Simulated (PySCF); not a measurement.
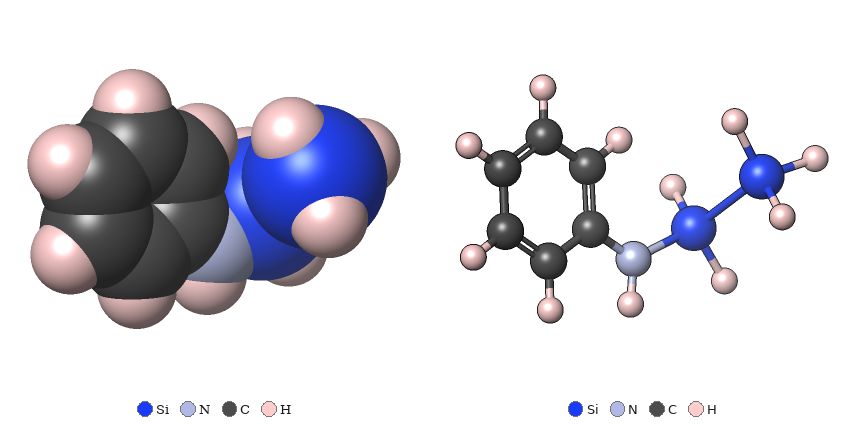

Two views of one molecule.

Computed geometry: PBE0-D3(BJ)/def2-SVP optimisation. No frequency run is at hand to confirm it as a minimum.

Describe the molecule.

The molecule is C₆H₁₁NSi₂. As SMILES it reads `[SiH3][SiH2]Nc1ccccc1`. Independent rings (smallest set): 1 of 6 members, 1 of them aromatic. Among its groups: Si–H bond, Si–N bond. This geometry has C1 symmetry. Coordination: 2 Si tetrahedral; 1 N trigonal planar; 6 C trigonal planar.

The parts below concern this one geometry. Atoms keep their numbers from picture to picture.

## Shape

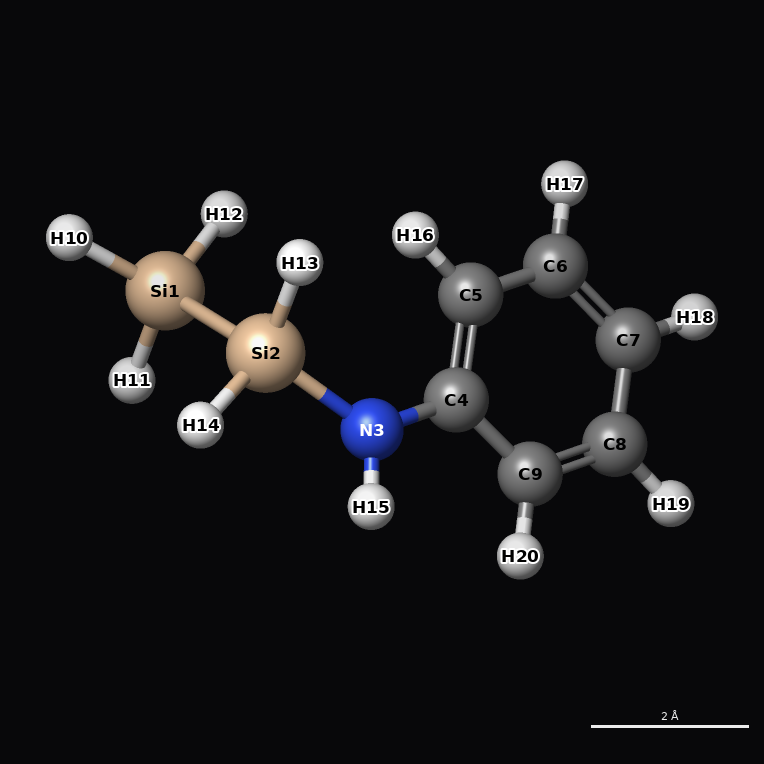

The atoms are numbered. No frequency run is at hand to confirm it as a minimum.

Give the bond lengths. Leave out bonds to hydrogen.

| bond | length (Å) | order |
| --- | --- | --- |
| Si1–Si2 | 2.354 | single |
| Si2–N3 | 1.752 | single |
| N3–C4 | 1.386 | single |
| C4–C5 | 1.406 | aromatic |
| C4–C9 | 1.406 | aromatic |
| C5–C6 | 1.392 | aromatic |
| C6–C7 | 1.394 | aromatic |
| C7–C8 | 1.395 | aromatic |
| C8–C9 | 1.390 | aromatic |

## NMR shielding

The questions are on isotropic NMR shieldings of the C atoms. No frequency run is at hand to confirm it as a minimum. Level of theory: GIAO PBE0/pcSseg-1 NMR shielding, non-relativistic, IEF-PCM cyclohexane (PySCF 2.14.0).

> Which C atom is the most shielded (lowest chemical shift)?

C5 (67.5 ppm).

> Which C atom is the least shielded (highest chemical shift)?

C4 (32.8 ppm).

> How wide is the range of C shifts?

34.7 ppm.

List the isotropic NMR shieldings of the C atoms.

| atom | σ (ppm) |
| --- | --- |
| C4 | 32.8 |
| C5 | 67.5 |
| C6 | 49.2 |
| C7 | 62.1 |
| C8 | 49.1 |
| C9 | 63.7 |

## Electronic properties

No frequency run is at hand to confirm it as a minimum. Level of theory: PBE0/pcSseg-1 in cyclohexane (IEF-PCM) (PySCF 2.14.0).

What does the calculation give?

- dipole moment: 1.27 D
- HOMO energy (Kohn–Sham orbital): −6.00 eV
- LUMO energy (Kohn–Sham orbital): −0.23 eV
- HOMO–LUMO gap: 5.77 eV

## Quadrupole coupling

No frequency run is at hand to confirm it as a minimum. Electric field gradients from the ground-state density, PBE0/pcSseg-1 in chloroform (IEF-PCM) (PySCF 2.14.0), non-relativistic apart from any core potentials.

Give the largest field-gradient component, the quadrupole coupling constant and the asymmetry for 14N at N3 (Q = 20.44 mb), 2H at H10 (Q = 2.86 mb), 2H at H11 (Q = 2.86 mb).

| atom | V_zz (a.u.) | e²qQ/h (MHz) | η |
| --- | --- | --- | --- |
| N3 | −0.908 | −4.36 | 0.35 |
| H10 | 0.140 | 0.094 | 0.01 |
| H11 | 0.142 | 0.095 | 0.01 |

Wall-clock times with 20 atoms in the input: PBE0/pcSseg-1 NMR shielding (2 runs), 2.5 to 3 min each; PBE0-D3(BJ)/def2-SVP geometry optimisation, 10 min. They ran on one thread (processor not recorded). This isn't a like-for-like benchmark.
